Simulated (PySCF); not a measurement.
**Run report: CBCl$_{2}$NO, single-point calculation**

System: CBCl$_{2}$NO.
Method: MP2/def2-TZVPP, RHF (PySCF 2.14.0).

The geometry was optimised with PBE0-D4/def2-TZVP.

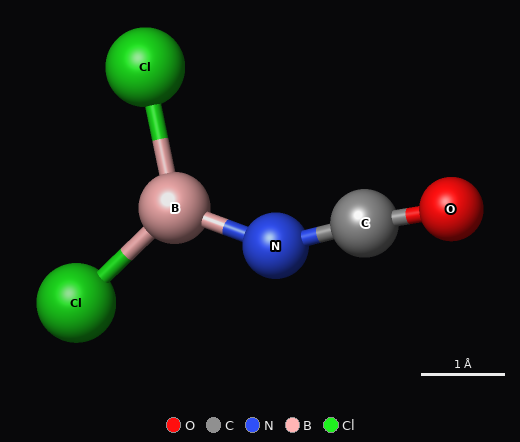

Fig. 1: The structure (ball-and-stick view, seen at a tilt). Bond lengths as drawn: B–Cl 1.74 to 1.75 Å, B–N 1.40 Å, C–N 1.20 Å and C–O 1.16 Å.

Input file (calc.py):
```python
from pyscf import gto, mp

molecule = gto.M(
    atom='''
O    0.551106  -2.627140   0.128607
C    0.416723  -1.480820   0.208947
N    0.332526  -0.292069   0.366792
B   -0.200761   0.931044  -0.071439
Cl  -1.242021   1.012654  -1.475193
Cl   0.181350   2.392834   0.797187
''',
    max_memory=1860,
    basis='def2-tzvpp',
    verbose=3,
)

mf = molecule.RHF()
mf.conv_tol = 1e-10
mf.kernel()
if not mf.converged:
    mf = mf.newton().run(mf.mo_coeff, mf.mo_occ)

pt = mp.MP2(mf, frozen=14).run()
energy = pt.e_tot
print(f'total energy: {energy:.8f} hartree')
```

Run on 1 thread of AMD EPYC (Zen 3), 189 GiB of memory available, shared host.

Run as:
```bash
OMP_NUM_THREADS=1 python calc.py
```

Log:
```
converged SCF energy = -1111.10344330201
E(RMP2) = -1112.13180413438  E_corr = -1.02836083237002
E(SCS-RMP2) = -1112.10109072052  E_corr = -0.997647418515847
total energy: -1112.13180413 hartree
```

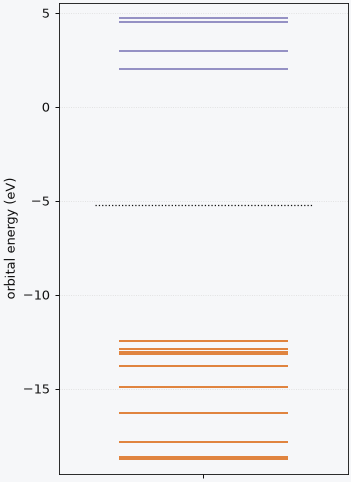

Fig. 2: Orbital energies near the frontier (SCF reference); the dotted line parts filled from empty levels, and levels within 0.02 eV of each other stand side by side. Highest filled −12.46 eV, lowest empty 2.02 eV, 14.48 eV apart.

Key numbers:

| quantity | value |
| --- | --- |
| outcome | converged |
| total energy | −1112.131804 hartree |
| SCF energy | −1111.103443 hartree |
| correlation energy | −1.028361 hartree |
| basis functions | 208 |
| HOMO of the SCF reference | −12.46 eV |
| LUMO of the SCF reference | 2.02 eV |
| wall time | 5.1 min |
| peak memory | 1.8 GiB |
